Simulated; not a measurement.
# ClH$_{4}$OSi$_{2}$ (SMILES [SiH2]O[SiH2]Cl) (doublet): what the fields show

```xyz
8

Si   -0.2458    1.4042   -1.1286
O     0.2169    0.5042    0.1694
Si   -0.0079   -0.8594    1.0197
Cl   -0.5890   -2.3829   -0.2251
H    -0.1202    0.5930   -2.3732
H     0.6480    2.5940   -1.1775
H    -1.0833   -0.6668    2.0153
H     1.2734   -1.2435    1.6443
```

Geometry: PBE0-D4/def2-TZVP.

Level of theory: UKS PBE0-D4/def2-TZVPP.

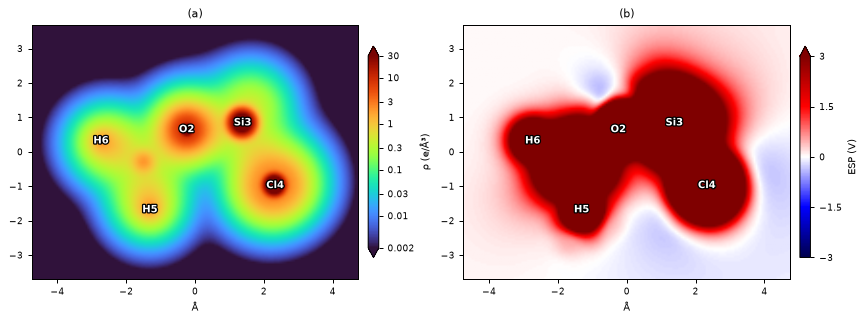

Figure 1. (a) electron density; (b) molecular electrostatic potential on the plane of atoms O2, Si3 and Cl4.

Describe what can be read from this map.

The section cuts through O, Si, Cl and H sites. Si–O (1.62 Å): ρ at the midpoint is about 1.2 e/Å³. Si–Cl (2.05 Å): ρ at the midpoint is about 0.92 e/Å³. In this plane, outside the dense part of the molecule, the potential is most negative (−0.4 V) near O2.

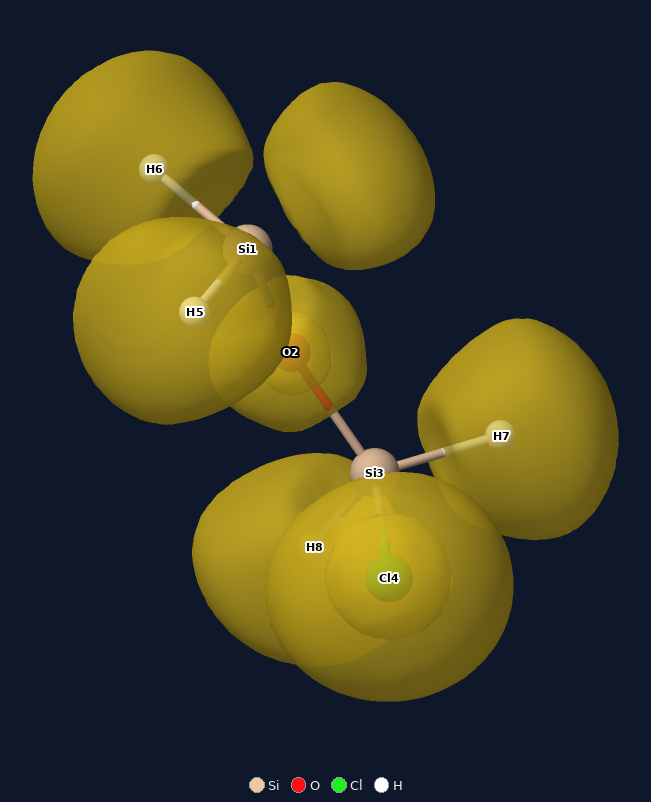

Figure 2. Isosurface of the ELF at 0.75 (yellow), seen at an oblique angle. Core shells and regions of very low density are left out.

Describe the localisation domains.

At this value the surface marks out four regions around hydrogen nuclei, one region on Cl in which the atom's valence shell and bonds are merged, one region on O in which the atom's valence shell and bonds are merged and one lobe on Si, pointing away from the bonds (non-bonding electrons).


Si–O (1.62 Å): the ELF peaks at about 0.85 between the atoms, as expected for a short, strongly polar bond. Si–Cl (2.05 Å): the ELF peaks at about 0.85 between the atoms (a shared but strongly polarised pair).

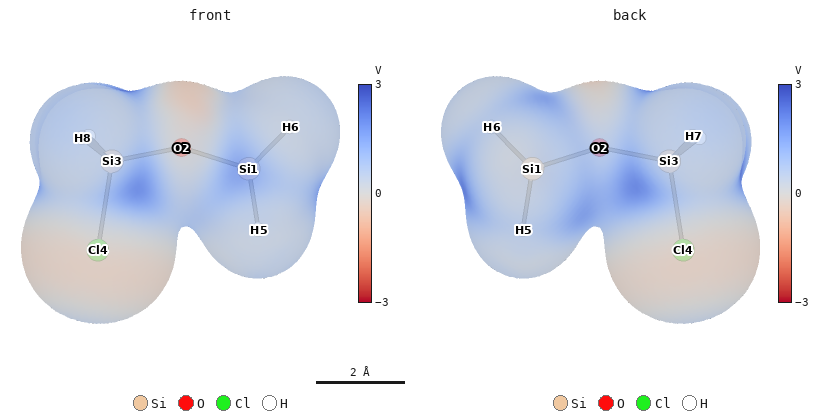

Figure 3. The electrostatic potential painted on the density surface at 0.004 e/bohr³, seen from the front and from behind; the colour scale runs from red (negative) to blue (positive).

Where is the surface potential most negative and most positive?

The most negative region (about −0.4 V) lies over O2, the most positive (about +2.4 V) over Si3. Cl4 shows a σ-hole: about +0.4 V at the tip opposite its bond, against about −0.2 V on its flanks.

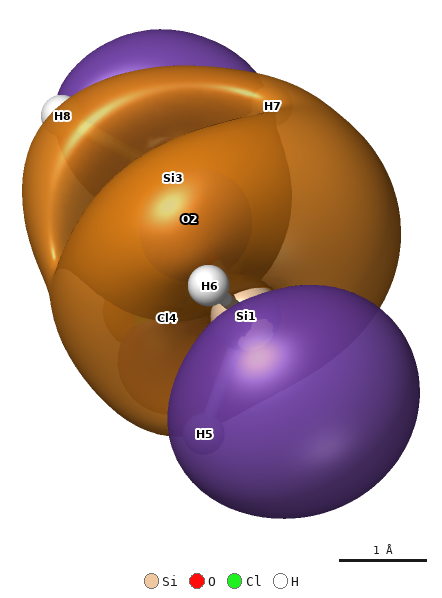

Figure 4. The LUMO (α) at ±0.08 Å⁻³ᐟ² (orange and purple are the two phases), seen at an oblique angle.

What is the character of this orbital?

By Hirshfeld shares it lies mainly on Si1 (about 45 %), Si3 (about 25 %) and O2 (about 10 %). Its energy is −0.21 eV.

Run time: the PBE0-D4/def2-TZVPP single point behind this (8 atoms in its input) needed 5.5 s (wall time) on 4 threads of Arm Neoverse V1. The command was `dft run in.yaml --threads 4 --pin off --events-out ev --progress --plain --max-ram 10444MiB`. The host was shared with other jobs. The program was a development build.
